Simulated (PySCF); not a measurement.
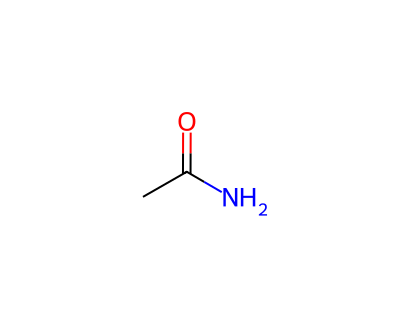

The picture comes from a calculation with PySCF.

### Write the SMILES.

CC(N)=O

### Give the formula, hydrogens included.

C2H5NO.

Run time: the PBE0-D3(BJ)/def2-SVP geometry optimisation behind this (9 atoms in its input) took 7.4 s on one thread of Intel Xeon Platinum 8259CL, with a peak memory of 0.35 GiB. The host was shared, so the time is rough.
